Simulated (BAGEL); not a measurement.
**NEVPT2(12,10)/cc-pVTZ (density fitting with cc-pvqz-jkfit) run of GaH2Br (SMILES [H][Ga]([H])[Br])**

Aim: the vertical ionisation energy of GaH2Br at NEVPT2(12,10)/cc-pVTZ (density fitting with cc-pvqz-jkfit), from 2 runs. 

Program for the calculation: BAGEL 1.2.2.

3 further runs of the same task are left out: 3 set aside as unsound or not needed.

## 1. The molecule

The species is GaH2Br (4 atoms), meant as a singlet with charge 0. As SMILES, `[H][Ga]([H])[Br]`. The shape comes from GFN2-xTB, which is rough for such elements, and wasn't checked as a minimum.

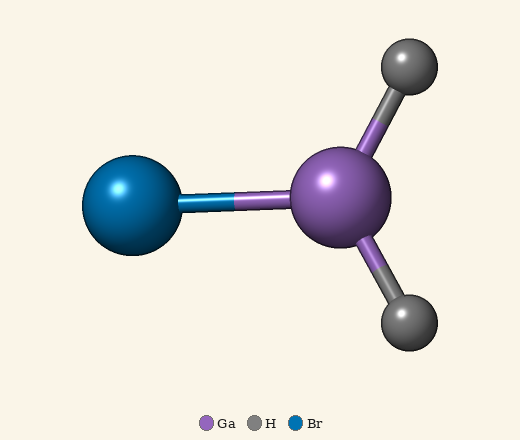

The structure, seen from a chosen angle (gallium purple, hydrogen grey, bromine blue).

## 2. A single-point energy at NEVPT2(12,10)/cc-pVTZ (density fitting with cc-pvqz-jkfit)

The input, calc.json:

```json
{ "bagel" : [

{
  "title" : "molecule",
  "basis" : "cc-pvtz.json",
  "df_basis" : "cc-pvqz-jkfit",
  "angstrom" : true,
  "geometry" : [
    { "atom" : "Ga", "xyz" : [    0.098300,    0.164400,   -0.001080 ] },
    { "atom" : "H", "xyz" : [    1.652210,    0.107640,    0.012180 ] },
    { "atom" : "H", "xyz" : [   -0.686390,    1.506690,   -0.020070 ] },
    { "atom" : "Br", "xyz" : [   -1.064120,   -1.778730,    0.008970 ] }
  ]
},
{
  "title" : "hf"
},
{
  "title" : "nevpt2",
  "nstate" : 1,
  "nact" : 10,
  "nclosed" : 28,
  "maxiter" : 200,
  "natocc" : true,
  "ncore" : 18
}

]}
```

The basis set cc-pVTZ is read from a file made from the Basis Set Exchange's data (not shown).

The run is started by

```bash
BAGEL_NUM_THREADS=1 BAGEL calc.json > calc.out
```

Output:

```text
* using 1 threads per process

  ===============================================================
  ===============================================================

  *** Geometry ***

  { "atom" : "Ga", "xyz" : [      0.185760,      0.310671,     -0.002041 ] },
  { "atom" : "H", "xyz" : [      3.122224,      0.203410,      0.023017 ] },
  { "atom" : "H", "xyz" : [     -1.297089,      2.847231,     -0.037927 ] },
  { "atom" : "Br", "xyz" : [     -2.010895,     -3.361313,      0.016951 ] },

  Number of auxiliary basis functions:      538

  Since a DF basis is specified, we compute 2- and 3-index integrals:
    o Being stored without compression. Storage requirement is 0.056 GB

  Number of basis functions:      114
  Number of electrons      :       68

    * METHOD: MOLECULE                             0.45

  *** RHF ***

  === Nuclear Repulsion ===
   286.0632300824

      * DIIS with orbital gradients will be used.

  === RHF iteration (cc-pvtz.json) ===
      0      -4496.92350264          0.00656444           0.16
      1      -4496.95623852          0.00264819           0.15
      2      -4496.96105876          0.00077412           0.15
      3      -4496.96157108          0.00009508           0.15
      4      -4496.96158069          0.00003416           0.15
      5      -4496.96158200          0.00001044           0.15
      6      -4496.96158215          0.00000276           0.15
      7      -4496.96158216          0.00000076           0.15
      8      -4496.96158216          0.00000021           0.15
      9      -4496.96158216          0.00000008           0.15
     10      -4496.96158216          0.00000003           0.15
     11      -4496.96158216          0.00000001           0.15
     12      -4496.96158216          0.00000000           0.15
    * SCF iteration converged.

    * Permanent dipole moment:
           (   -0.333094,    -0.557016,     0.003349) a.u.

    * METHOD: HF                                   2.30

    * freezing 18 orbitals
  ---------------------------
      CASSCF calculation
  ---------------------------

    * nstate   :      1
    * nclosed  :     28
    * nact     :     10
    * nvirt    :     76
  === CASSCF iteration (cc-pvtz.json) ===

    * Using the second-order algorithm

      0  0     -4496.96826531     4.34e-04      0.78

      1  0     -4496.98731003     8.88e-04      1.74

      2  0     -4496.99962628     3.22e-04      1.46

      3  0     -4497.00779804     4.20e-04      1.67

      4  0     -4497.01268628     3.13e-04      1.68

      5  0     -4497.01449415     1.97e-04      1.71

      6  0     -4497.01496469     1.46e-04      1.60

      7  0     -4497.01609782     2.67e-04      1.88

      8  0     -4497.01851856     2.07e-04      1.65

      9  0     -4497.01937026     9.58e-05      1.83

     10  0     -4497.01960822     6.51e-05      1.62

     11  0     -4497.01984585     7.01e-05      1.84

     12  0     -4497.02019336     8.73e-05      1.58

     13  0     -4497.02070908     1.08e-04      1.75

     14  0     -4497.02139332     1.23e-04      1.56

     15  0     -4497.02215784     1.26e-04      1.80

     16  0     -4497.02286043     1.12e-04      1.61

     17  0     -4497.02339660     9.03e-05      1.84

     18  0     -4497.02375103     6.84e-05      1.66

     19  0     -4497.02396732     5.13e-05      1.92

     20  0     -4497.02409703     3.92e-05      1.66

     21  0     -4497.02417670     3.09e-05      1.87

     22  0     -4497.02422762     2.50e-05      1.65

     23  0     -4497.02426140     2.06e-05      1.89

     24  0     -4497.02428443     1.72e-05      1.63

     25  0     -4497.02430041     1.44e-05      1.84

     26  0     -4497.02431162     1.21e-05      1.60

     27  0     -4497.02431954     1.02e-05      1.81

     28  0     -4497.02432514     8.63e-06      1.57

     29  0     -4497.02432912     7.28e-06      1.88

     30  0     -4497.02433195     6.15e-06      1.67

     31  0     -4497.02433397     5.19e-06      1.84

     32  0     -4497.02433540     4.38e-06      1.63

     33  0     -4497.02433642     3.70e-06      1.82

     34  0     -4497.02433715     3.12e-06      1.64

     35  0     -4497.02433766     2.63e-06      1.85

     36  0     -4497.02433803     2.22e-06      1.66

     37  0     -4497.02433830     1.88e-06      1.86

     38  0     -4497.02433848     1.59e-06      1.66

     39  0     -4497.02433862     1.34e-06      1.88

     40  0     -4497.02433871     1.13e-06      1.64

     41  0     -4497.02433878     9.56e-07      1.86

     42  0     -4497.02433883     8.07e-07      1.63

     43  0     -4497.02433886     6.82e-07      1.99

     44  0     -4497.02433889     5.76e-07      1.66

     45  0     -4497.02433891     4.87e-07      1.87

     46  0     -4497.02433892     4.11e-07      1.73

     47  0     -4497.02433893     3.47e-07      1.89

     48  0     -4497.02433894     2.93e-07      2.42

     49  0     -4497.02433894     2.48e-07      2.08

     50  0     -4497.02433894     2.09e-07      1.67

     51  0     -4497.02433895     1.77e-07      1.88

     52  0     -4497.02433895     1.49e-07      1.68

     53  0     -4497.02433895     1.26e-07      1.99

     54  0     -4497.02433895     1.07e-07      1.60

     55  0     -4497.02433895     9.01e-08      1.87

     56  0     -4497.02433895     7.61e-08      1.65

     57  0     -4497.02433895     6.43e-08      2.12

     58  0     -4497.02433895     5.43e-08      1.66

     59  0     -4497.02433895     4.59e-08      1.89

     60  0     -4497.02433895     3.88e-08      1.62

     61  0     -4497.02433895     3.28e-08      1.85

     62  0     -4497.02433895     2.77e-08      1.73

     63  0     -4497.02433895     2.34e-08      1.95

     64  0     -4497.02433895     1.98e-08      1.60

     65  0     -4497.02433895     1.67e-08      1.84

     66  0     -4497.02433895     1.41e-08      1.57

     67  0     -4497.02433895     1.19e-08      1.87

     68  0     -4497.02433895     1.01e-08      1.73

     69  0     -4497.02433895     8.51e-09      1.80

    * Second-order optimization converged. *

     guess   0:   closed 111111....           open ..........

  === FCI iteration ===

      0  0     -4496.96091611     1.52e-03      0.04
      1  0     -4497.02001715     4.72e-04      0.03
      2  0     -4497.02413360     1.11e-04      0.03
      3  0     -4497.02432649     2.66e-05      0.03
      4  0     -4497.02433782     7.93e-06      0.03
      5  0     -4497.02433885     2.44e-06      0.03
      6  0     -4497.02433894     7.18e-07      0.03
      7  0     -4497.02433895     1.87e-07      0.03
      8  0     -4497.02433895     4.66e-08      0.03
      9  0     -4497.02433895     1.16e-08      0.03
     10  0     -4497.02433895     3.85e-09      0.03
     11  0     -4497.02433895     9.90e-10      0.03
     12  0     -4497.02433895     2.54e-10      0.03
     13  0 *   -4497.02433895     6.68e-11      0.03

     * ci vector, state   0, <S^2> = -0.0000
       222222....    -0.9795592755
       2222.22...     0.0644907182

  === DF-NEVPT2 calculation ===

    * 3-index integral transformation done
    * assembly done

      NEVPT2 correlation energy:   -0.3093545878      0.60

          (+0)     -0.0807527284
          (+0)'    -0.0142918362
          (+1)     -0.0153248779
          (+1)'    -0.0004333379
          (+2)     -0.0014892232
          (-1)     -0.0372157229
          (-1)'    -0.0488477599
          (-2)     -0.1109991013

      NEVPT2 total energy:       -4497.3336935392

    * METHOD: NEVPT2                             261.73

  ===============================================================
```

It took 4.4 min on 1 thread of Intel Xeon Platinum 8488C (Sapphire Rapids), shared host; peak memory 4.3 GiB.

## 3. The doublet cation, same level

The input, input.json:

```json
{ "bagel": [

{
  "title": "molecule",
  "basis": "cc-pvtz.json",
  "df_basis": "cc-pvqz-jkfit",
  "angstrom": true,
  "geometry": [
    { "atom": "Ga", "xyz": [       0.098300,       0.164400,      -0.001080 ] },
    { "atom": "H", "xyz": [       1.652210,       0.107640,       0.012180 ] },
    { "atom": "H", "xyz": [      -0.686390,       1.506690,      -0.020070 ] },
    { "atom": "Br", "xyz": [      -1.064120,      -1.778730,       0.008970 ] }
  ]
},

{ "title": "hf", "charge": 2 },

{ "title": "casscf", "nstate": 1, "nact": 10, "nclosed": 28, "charge": 1, "nspin": 1, "maxiter": 200, "natocc": true },

{
  "title": "nevpt2",
  "nstate": 1,
  "nact": 10,
  "nclosed": 28,
  "charge": 1,
  "nspin": 1,
  "maxiter": 200,
  "natocc": true,
  "ncore": 18
}

]}
```

The basis set cc-pVTZ is read from a file made from the Basis Set Exchange's data (not shown).

The run is started by

```bash
BAGEL_NUM_THREADS=1 BAGEL input.json > input.out
```

Output:

```text
* using 1 threads per process

  ===============================================================
  ===============================================================

  *** Geometry ***

  { "atom" : "Ga", "xyz" : [      0.185760,      0.310671,     -0.002041 ] },
  { "atom" : "H", "xyz" : [      3.122224,      0.203410,      0.023017 ] },
  { "atom" : "H", "xyz" : [     -1.297089,      2.847231,     -0.037927 ] },
  { "atom" : "Br", "xyz" : [     -2.010895,     -3.361313,      0.016951 ] },

  Number of auxiliary basis functions:      538

  Since a DF basis is specified, we compute 2- and 3-index integrals:
    o Being stored without compression. Storage requirement is 0.056 GB

  Number of basis functions:      114
  Number of electrons      :       68

    * METHOD: MOLECULE                             0.55

  *** RHF ***

  === Nuclear Repulsion ===
   286.0632300824

      * DIIS with orbital gradients will be used.

  === RHF iteration (cc-pvtz.json) ===
      0      -4495.73510204          0.01268641           0.15
      1      -4495.76665655          0.01462992           0.14
      2      -4495.89723450          0.00187677           0.15
      3      -4495.90321043          0.00111094           0.14
      4      -4495.90516307          0.00054271           0.14
      5      -4495.90587306          0.00015174           0.14
      6      -4495.90590533          0.00003270           0.14
      7      -4495.90590655          0.00001180           0.14
      8      -4495.90590669          0.00000598           0.14
      9      -4495.90590673          0.00000165           0.14
     10      -4495.90590674          0.00000044           0.15
     11      -4495.90590674          0.00000019           0.14
     12      -4495.90590674          0.00000006           0.14
     13      -4495.90590674          0.00000001           0.15
     14      -4495.90590674          0.00000000           0.14
    * SCF iteration converged.

    * Permanent dipole moment:
           (   -0.554031,    -0.925868,     0.004856) a.u.

    * METHOD: HF                                   2.53

  ---------------------------
      CASSCF calculation
  ---------------------------

    * nstate   :      1
    * nclosed  :     28
    * nact     :     10
    * nvirt    :     76
  === CASSCF iteration (cc-pvtz.json) ===

    * Using the second-order algorithm

      0  0     -4496.57776361     7.04e-03      1.19

      1  0     -4496.61313790     5.61e-03     12.73

      2  0     -4496.62993746     5.45e-04      1.72

      3  0     -4496.63969156     3.25e-04      2.13

      4  0     -4496.64436124     3.88e-04      1.67

      5  0     -4496.64598715     3.26e-04      2.11

      6  0     -4496.64659855     2.15e-04      1.67

      7  0     -4496.64732570     2.26e-04      2.12

      8  0     -4496.64946898     3.20e-04      1.71

      9  0     -4496.65241862     2.63e-04      1.71

     10  0     -4496.65475657     2.51e-04      2.24

     11  0     -4496.65750825     2.68e-04      1.76

     12  0     -4496.65935241     1.89e-04      2.19

     13  0     -4496.65987061     9.30e-05      1.77

     14  0     -4496.65996627     4.20e-05      2.21

     15  0     -4496.65998730     2.17e-05      1.81

     16  0     -4496.65999514     1.42e-05      2.19

     17  0     -4496.65999950     1.09e-05      1.78

     18  0     -4496.66000234     8.84e-06      2.14

     19  0     -4496.66000430     7.32e-06      1.72

     20  0     -4496.66000570     6.12e-06      2.13

     21  0     -4496.66000671     5.15e-06      1.74

     22  0     -4496.66000747     4.37e-06      2.19

     23  0     -4496.66000803     3.74e-06      1.73

     24  0     -4496.66000846     3.22e-06      2.12

     25  0     -4496.66000880     2.78e-06      1.67

     26  0     -4496.66000906     2.42e-06      2.07

     27  0     -4496.66000926     2.12e-06      1.66

     28  0     -4496.66000942     1.86e-06      2.06

     29  0     -4496.66000955     1.63e-06      1.65

     30  0     -4496.66000965     1.44e-06      2.07

     31  0     -4496.66000973     1.28e-06      1.67

     32  0     -4496.66000980     1.13e-06      2.06

     33  0     -4496.66000985     1.00e-06      1.66

     34  0     -4496.66000989     8.94e-07      2.07

     35  0     -4496.66000992     7.95e-07      1.70

     36  0     -4496.66000995     7.09e-07      2.25

     37  0     -4496.66000997     6.32e-07      1.70

     38  0     -4496.66000999     5.64e-07      2.14

     39  0     -4496.66001000     5.03e-07      1.74

     40  0     -4496.66001001     4.49e-07      1.74

     41  0     -4496.66001002     4.02e-07      1.70

     42  0     -4496.66001003     3.59e-07      1.70

     43  0     -4496.66001003     3.21e-07      1.65

     44  0     -4496.66001004     2.87e-07      2.07

     45  0     -4496.66001004     2.57e-07      1.69

     46  0     -4496.66001004     2.30e-07      1.70

     47  0     -4496.66001004     2.05e-07      1.65

     48  0     -4496.66001005     1.84e-07      1.70

     49  0     -4496.66001005     1.64e-07      1.65

     50  0     -4496.66001005     1.47e-07      1.66

     51  0     -4496.66001005     1.32e-07      1.64

     52  0     -4496.66001005     1.18e-07      2.08

     53  0     -4496.66001005     1.06e-07      1.70

     54  0     -4496.66001005     9.45e-08      2.08

     55  0     -4496.66001005     8.46e-08      1.68

     56  0     -4496.66001005     7.58e-08      2.07

     57  0     -4496.66001005     6.78e-08      1.70

     58  0     -4496.66001005     6.07e-08      2.06

     59  0     -4496.66001005     5.44e-08      1.65

     60  0     -4496.66001005     4.87e-08      2.10

     61  0     -4496.66001005     4.36e-08      1.69

     62  0     -4496.66001005     3.90e-08      2.09

     63  0     -4496.66001005     3.49e-08      1.66

     64  0     -4496.66001005     3.13e-08      2.10

     65  0     -4496.66001005     2.80e-08      1.69

     66  0     -4496.66001005     2.51e-08      1.67

     67  0     -4496.66001005     2.25e-08      1.70

     68  0     -4496.66001005     2.01e-08      2.09

     69  0     -4496.66001005     1.80e-08      1.63

     70  0     -4496.66001005     1.61e-08      1.65

     71  0     -4496.66001005     1.44e-08      1.62

     72  0     -4496.66001005     1.29e-08      1.65

     73  0     -4496.66001005     1.16e-08      1.62

     74  0     -4496.66001005     1.04e-08      1.96

     75  0     -4496.66001005     9.28e-09      1.58

    * Second-order optimization converged. *

     guess   0:   closed 11111.....           open .....1....

  === FCI iteration ===

      0  0     -4496.59404451     1.37e-03      0.04
      1  0     -4496.65594775     3.91e-04      0.03
      2  0     -4496.65957180     1.19e-04      0.03
      3  0     -4496.65993857     4.07e-05      0.03
      4  0     -4496.65999270     1.75e-05      0.03
      5  0     -4496.66000500     1.03e-05      0.03
      6  0     -4496.66000893     5.31e-06      0.03
      7  0     -4496.66000984     2.23e-06      0.04
      8  0     -4496.66000999     9.19e-07      0.04
      9  0     -4496.66001003     6.45e-07      0.04
     10  0     -4496.66001005     3.32e-07      0.04
     11  0     -4496.66001005     1.14e-07      0.04
     12  0     -4496.66001005     3.14e-08      0.03
     13  0     -4496.66001005     8.51e-09      0.04
     14  0     -4496.66001005     2.46e-09      0.04
     15  0     -4496.66001005     7.24e-10      0.04
     16  0     -4496.66001005     2.01e-10      0.04
     17  0 *   -4496.66001005     5.65e-11      0.03

     * ci vector, state   0, <S^2> = 0.7500
       22222a....     0.9764665428
       2222.a2...     0.0936063550
       2a222b...a    -0.0539016078

    * METHOD: CASSCF                             151.76

    * freezing 18 orbitals

  === DF-NEVPT2 calculation ===

    * 3-index integral transformation done
    * assembly done

      NEVPT2 correlation energy:   -0.2865650328      0.59

          (+0)     -0.0780158226
          (+0)'    -0.0156431943
          (+1)     -0.0179326847
          (+1)'    -0.0005767037
          (+2)     -0.0021646228
          (-1)     -0.0347231982
          (-1)'    -0.0533022472
          (-2)     -0.0842065593

      NEVPT2 total energy:       -4496.9465750862

    * METHOD: NEVPT2                             146.60

  ===============================================================
```

Wall time 5 min (1 thread of Intel Xeon Platinum 8488C (Sapphire Rapids), shared host); peak memory 4.7 GiB.

## 4. Summary of results

At NEVPT2(12,10)/cc-pVTZ (density fitting with cc-pvqz-jkfit), 18 core orbitals frozen:

```
                                          quantity           value
                      singlet GaH2Br: total energy  -4497.33369 Eh
                      doublet cation: total energy  -4496.94658 Eh
vertical ionisation energy (to the doublet cation)       10.534 eV
```

What this shows: The vertical ionisation energy comes to 10.53 eV (1016 kJ/mol).
